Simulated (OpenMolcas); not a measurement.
## Single-point calculation of C5H10S (part 1 of 2)

System: C5H10S, SMILES SC1CCCC1.
Method: MP2/ANO-XS-VDZP, RHF, DKH2 (OpenMolcas 26.06).

The geometry comes from this level: GFN2-xTB.

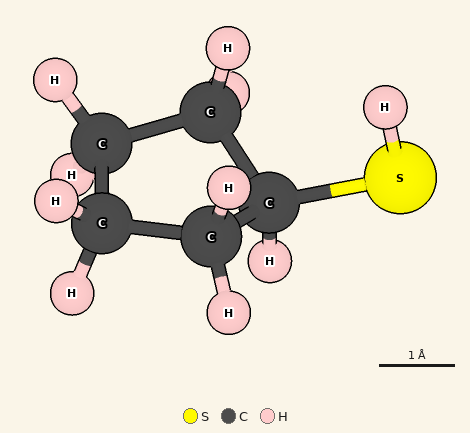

**Figure 1.** The structure (ball-and-stick view, seen at a tilt). Bond lengths as drawn: C–C 1.52 to 1.54 Å, C–H 1.09 Å, C–S 1.82 Å and H–S 1.33 Å.

## The input
```
>>> EXPORT MOLCAS_PRINT=2
&GATEWAY
COORD
16
bohr
S      0.34338213     2.22815718     4.69727333
C     -0.03985432     0.03955197     2.06652890
C      2.26772804    -0.15554336     0.35368114
C      1.24100204    -1.45361513    -2.02389668
C     -1.61424185    -0.85910729    -2.09844638
C     -2.16110969     0.74702763     0.25027533
H      0.78998111     4.26244735     3.28326686
H     -0.42891114    -1.77214737     2.97418326
H      2.94572398     1.74064563    -0.09883268
H      3.81078391    -1.19823754     1.22803852
H      2.20451670    -0.77707428    -3.71132762
H      1.54001341    -3.48777302    -1.90575100
H     -2.70682480    -2.60408039    -2.03476260
H     -2.13864085     0.14312786    -3.81775700
H     -4.02583474     0.39060639     1.04280757
H     -2.02769503     2.75601437    -0.20528095
BASIS=ANO-XS-VDZP
GROUP=NoSym
&SEWARD
RELATIVISTIC=R02E00
&SCF
PRORBITALS=1 1
&MBPT2
FROZEN=12
```

Launch command:
```bash
export MOLCAS_MEM=1860
pymolcas job.input > job.log
```

## Log
```
--- Start Module: gateway ---

                                              &GATEWAY

                       available to each process: 1.9 GB of memory, 1 thread

++    Symmetry information:
      ---------------------

                    Character Table for C1

                             E
                    a        1  x, y, xy, Rz, z, xz, Ry, yz, Rx, I
--

++    Basis set information:
      ----------------------

      Basis set label: S.ANO-XS...4S3P1D.

      Electronic valence basis set:
      ------------------
      Associated Effective Charge  16.000000 au
      Associated Actual Charge     16.000000 au
      Nuclear Model: Finite nucleus - Gaussian distribution
        Gaussian exponent, Xi/bohr**(-2):  4.04080E+08

      Shell  nPrim  nBasis  Cartesian Spherical Contaminant
         s      11       4        X
         p       7       3        X
         d       1       1                 X

      Basis set label: C.ANO-XS...3S2P1D.

      Electronic valence basis set:
      ------------------
      Associated Effective Charge   6.000000 au
      Associated Actual Charge      6.000000 au
      Nuclear Model: Finite nucleus - Gaussian distribution
        Gaussian exponent, Xi/bohr**(-2):  6.80775E+08

      Shell  nPrim  nBasis  Cartesian Spherical Contaminant
         s       8       3        X
         p       4       2        X
         d       1       1                 X

      Basis set label: H.ANO-XS...2S1P.

      Electronic valence basis set:
      ------------------
      Associated Effective Charge   1.000000 au
      Associated Actual Charge      1.000000 au
      Nuclear Model: Finite nucleus - Gaussian distribution
        Gaussian exponent, Xi/bohr**(-2):  2.12482E+09

      Shell  nPrim  nBasis  Cartesian Spherical Contaminant
         s       4       2        X
         p       1       1        X
--

++    Molecular structure info:
      -------------------------

                    ************************************************
                    **** Cartesian Coordinates / bohr, angstrom ****
                    ************************************************

     Center  Label                x              y              z                     x              y              z
        1      S1               0.343382       2.228157       4.697273              0.181710       1.179090       2.485690
        2      C2              -0.039854       0.039552       2.066529             -0.021090       0.020930       1.093560
        3      C3               2.267728      -0.155543       0.353681              1.200030      -0.082310       0.187160
        4      C4               1.241002      -1.453615      -2.023897              0.656710      -0.769220      -1.071000
        5      C5              -1.614242      -0.859107      -2.098446             -0.854220      -0.454620      -1.110450
        6      C6              -2.161110       0.747028       0.250275             -1.143610       0.395310       0.132440
        7      H7               0.789981       4.262447       3.283267              0.418040       2.255590       1.737430
        8      H8              -0.428911      -1.772147       2.974183             -0.226970      -0.937780       1.573870
        9      H9               2.945724       1.740646      -0.098833              1.558810       0.921110      -0.052300
       10      H10              3.810784      -1.198238       1.228039              2.016580      -0.634080       0.649850
       11      H11              2.204517      -0.777074      -3.711328              1.166580      -0.411210      -1.963950
       12      H12              1.540013      -3.487773      -1.905751              0.814940      -1.845650      -1.008480
       13      H13             -2.706825      -2.604080      -2.034763             -1.432390      -1.378020      -1.076750
       14      H14             -2.138641       0.143128      -3.817757             -1.131720       0.075740      -2.020270
       15      H15             -4.025835       0.390606       1.042808             -2.130380       0.206700       0.551830
       16      H16             -2.027695       2.756014      -0.205281             -1.073010       1.458420      -0.108630

                    *************************************************
                    **** InterNuclear Distances / bohr, angstrom ****
                    *************************************************

     Atom centers         bohr        angstrom
   15 H15       6 C6      2.057266        1.088658
   10 H10       3 C3      2.057361        1.088708
   11 H11       4 C4      2.057545        1.088806
   14 H14       5 C5      2.058033        1.089064
   12 H12       4 C4      2.059409        1.089792
   13 H13       5 C5      2.059787        1.089993
    8 H8        2 C2      2.063360        1.091883
    9 H9        3 C3      2.063972        1.092207
   16 H16       6 C6      2.064306        1.092384
    7 H7        1 S1      2.517380        1.332140
    3 C3        2 C2      2.880425        1.524255
    6 C6        2 C2      2.880803        1.524455
    4 C4        3 C3      2.896901        1.532974
    6 C6        5 C5      2.897452        1.533266
    5 C5        4 C4      2.917433        1.543839
   14 H14      13 H13     3.324012        1.758991
   12 H12      11 H11     3.324088        1.759031
   16 H16      15 H15     3.338479        1.766647
   10 H10       9 H9      3.338555        1.766687
    2 C2        1 S1      3.443498        1.822221
   16 H16       2 C2      4.061010        2.148994
    9 H9        2 C2      4.061550        2.149280
   12 H12       3 C3      4.091254        2.164998
   13 H13       6 C6      4.092570        2.165695
    8 H8        3 C3      4.092958        2.165900
    8 H8        6 C6      4.094683        2.166813
    9 H9        4 C4      4.100640        2.169965
   16 H16       5 C5      4.101722        2.170538
   12 H12       5 C5      4.110516        2.175191
   13 H13       4 C4      4.112059        2.176008
   14 H14       6 C6      4.112674        2.176333
   11 H11       3 C3      4.112735        2.176366
   15 H15       2 C2      4.130289        2.185655
   10 H10       2 C2      4.130690        2.185867
   14 H14       4 C4      4.146023        2.193981
   11 H11       5 C5      4.146207        2.194078
   10 H10       4 C4      4.152599        2.197461
   15 H15       5 C5      4.152715        2.197522
   13 H13      12 H12     4.339723        2.296482
    8 H8        1 S1      4.423563        2.340849
   14 H14      11 H11     4.440846        2.349995
   16 H16      14 H14     4.459761        2.360004
   11 H11       9 H9      4.465246        2.362906
    7 H7        2 C2      4.472351        2.366666
   15 H15      13 H13     4.492146        2.377141
   12 H12      10 H10     4.496555        2.379475
    6 C6        3 C3      4.521054        2.392439
    4 C4        2 C2      4.538912        2.401889
    5 C5        2 C2      4.542390        2.403729
   15 H15       8 H8      4.620127        2.444866
   10 H10       8 H8      4.620975        2.445315
    5 C5        3 C3      4.645172        2.458119
    6 C6        4 C4      4.646402        2.458770
   16 H16       7 H7      4.730603        2.503327
    9 H9        7 H7      4.737648        2.507055
   16 H16       9 H9      5.077125        2.686699
   11 H11      10 H10     5.211028        2.757557
    9 H9        6 C6      5.214298        2.759288
   16 H16       3 C3      5.219221        2.761893
   15 H15      14 H14     5.219946        2.762276
    8 H8        4 C4      5.279287        2.793679
    8 H8        5 C5      5.288688        2.798653
    6 C6        1 S1      5.314322        2.812218
    3 C3        1 S1      5.315254        2.812711
   16 H16       1 S1      5.471351        2.895314
    9 H9        1 S1      5.478365        2.899026
    7 H7        6 C6      5.501468        2.911251
   13 H13      11 H11     5.501827        2.911441
    7 H7        3 C3      5.503167        2.912151
   14 H14      12 H12     5.511053        2.916324
   12 H12       8 H8      5.534780        2.928880
   12 H12       2 C2      5.542293        2.932855
   13 H13       2 C2      5.560766        2.942631
   13 H13       8 H8      5.565118        2.944934
    9 H9        5 C5      5.616979        2.972378
   16 H16       4 C4      5.631405        2.980011
--

            Nuclear Potential Energy            302.85026793 au

--- Stop Module: gateway /rc=_RC_ALL_IS_WELL_ ---

--- Start Module: seward ---

                                              &SEWARD

                       available to each process: 1.9 GB of memory, 1 thread

               SEWARD will generate:
                  Multipole Moment integrals up to order  2
                  Kinetic Energy integrals
                  Nuclear Attraction integrals (finite nuclei - Gaussian type)
                  One-Electron Hamiltonian integrals
                  Velocity integrals
                  Relativistic Douglas-Kroll-Hess integrals:
                    - Parametrization         : EXP
                    - DKH order of Hamiltonian: 2
                    - DKH order of Properties : 0
                         - multipole moment operators
                         - electric potential operators
                         - contact operators
                  Orbital angular momentum around (  0.0712   0.4949   1.2689 )
                  Velocity quadrupole around (  0.0712   0.4949   1.2689 )
                  Two-Electron Repulsion integrals

                   Integrals are discarded if absolute value <: 1.00E-14
                   Integral cutoff threshold is set to       <: 1.00E-16

            Nuclear Potential Energy            302.85026793 au

      Basis set specifications :
      Symmetry species         a
      Basis functions          138

--- Stop Module: seward /rc=_RC_ALL_IS_WELL_ ---
--- Module seward spent 9 seconds ---

--- Start Module: scf ---

                                                &SCF

                       available to each process: 1.9 GB of memory, 1 thread

++    Input section:
      --------------

      Header of the integral files:

      Cartesian coordinates in angstrom:
      -----------------------------------------------------
      No.  Label        X            Y            Z
      -----------------------------------------------------
       1   S1         0.18171000   1.17909000   2.48569000
       2   C2        -0.02109000   0.02093000   1.09356000
       3   C3         1.20003000  -0.08231000   0.18716000
       4   C4         0.65671000  -0.76922000  -1.07100000
       5   C5        -0.85422000  -0.45462000  -1.11045000
       6   C6        -1.14361000   0.39531000   0.13244000
       7   H7         0.41804000   2.25559000   1.73743000
       8   H8        -0.22697000  -0.93778000   1.57387000
       9   H9         1.55881000   0.92111000  -0.05230000
      10   H10        2.01658000  -0.63408000   0.64985000
      11   H11        1.16658000  -0.41121000  -1.96395000
      12   H12        0.81494000  -1.84565000  -1.00848000
      13   H13       -1.43239000  -1.37802000  -1.07675000
      14   H14       -1.13172000   0.07574000  -2.02027000
      15   H15       -2.13038000   0.20670000   0.55183000
      16   H16       -1.07301000   1.45842000  -0.10863000
      -----------------------------------------------------
      Nuclear repulsion energy =  302.85026793
--

++    Orbital specifications:
      -----------------------

      Symmetry species               1
                                     a
      Frozen orbitals                0
      Occupied orbitals             28
      Secondary orbitals           110
      Deleted orbitals               0
      Total number of orbitals     138
      Number of basis functions    138
--

      Molecular charge                           0.000

++    Optimization specifications:
      ----------------------------

      SCF Algorithm: Conventional
      Minimized density differences are used
      Number of density matrices in core                 5
      Maximum number of NDDO SCF iterations            400
      Maximum number of HF SCF iterations              400
      Threshold for SCF energy change             1.00E-09
      Threshold for density matrix                1.00E-04
      Threshold for Fock matrix                   1.50E-04
      Threshold for linear dependence             1.00E-09
      Threshold at which DIIS is turned on        1.50E-01
      Maximum depth in the DIIS procedure                5
      Maximum depth in the BFGS Hessian update          30
      Threshold at which QNR/C2DIIS is turned on  7.50E-02
      Threshold for Norm(delta) (QNR/C2DIIS)      1.00E-03
      All orbitals punched on: SCFORB
--

      Input vectors read from INPORB
      Orbital file label: *Guess orbitals

++ Convergence information
                                   SCF        iterations: Energy and convergence statistics

Iter     Tot. SCF        One-elec.       Two-elec.     Energy      Max Dij or  Max Fij      DNorm      TNorm      AccCon     Time
         Energy          Energy          Energy        Change      Delta Norm                                                in Sec.
   1  -593.068548513 -1403.940916340   508.022099897   0.00E+00    2.77E-01*   1.18E-01*    1.02E+01   2.05E+02   None         1.
   2  -593.715027111 -1419.953450588   523.388155548  -6.46E-01*   1.36E-01*   5.07E-02*    2.49E+00   2.08E+02   EDIIS        1.
   3  -593.790779596 -1412.585343530   515.944296004  -7.58E-02*   2.07E-02*   2.38E-02*    1.11E+00   2.07E+02   c2DIIS       1.
   4  -593.830925063 -1415.467577547   518.786384555  -4.01E-02*   1.75E-02*   3.39E-03*    2.05E-01   2.07E+02   QNRc2DIIS    1.
   5  -593.831603769 -1415.295766867   518.613895169  -6.79E-04*   8.77E-03*   1.70E-03*    4.35E-02   2.07E+02   QNRc2DIIS    1.
   6  -593.831730229 -1415.386617038   518.704618880  -1.26E-04*   1.22E-03*   3.10E-04*    1.53E-02   2.07E+02   QNRc2DIIS    1.
   7  -593.831734614 -1415.362624954   518.680622410  -4.39E-06*   4.76E-04    8.72E-05     3.90E-03   2.07E+02   QNRc2DIIS    1.
   8  -593.831734957 -1415.364480667   518.682477780  -3.43E-07*   1.24E-04    1.81E-05     1.35E-03   2.07E+02   QNRc2DIIS    1.
   9  -593.831734981 -1415.363936865   518.681933954  -2.41E-08*   3.77E-05    6.68E-06     4.05E-04   2.07E+02   QNRc2DIIS    1.
  10  -593.831734983 -1415.364148816   518.682145904  -1.90E-09*   6.59E-06    1.39E-06     9.35E-05   2.07E+02   QNRc2DIIS    1.
  11  -593.831734983 -1415.364157868   518.682154955  -7.53E-11    1.84E-06    4.61E-07     2.75E-05   2.07E+02   QNRc2DIIS    1.

       Convergence after  11 Iterations
--

 *****************************************************************************************************************************
 *                                             SCF/KS-DFT Program, Final results                                             *
 *                                                       Final Results                                                       *
 *****************************************************************************************************************************
```

Cost: the OpenMolcas run behind this (16 atoms in its input) took 24 s (wall time) on one thread of Arm Neoverse V2. The host was shared with other jobs, which can slow a run.
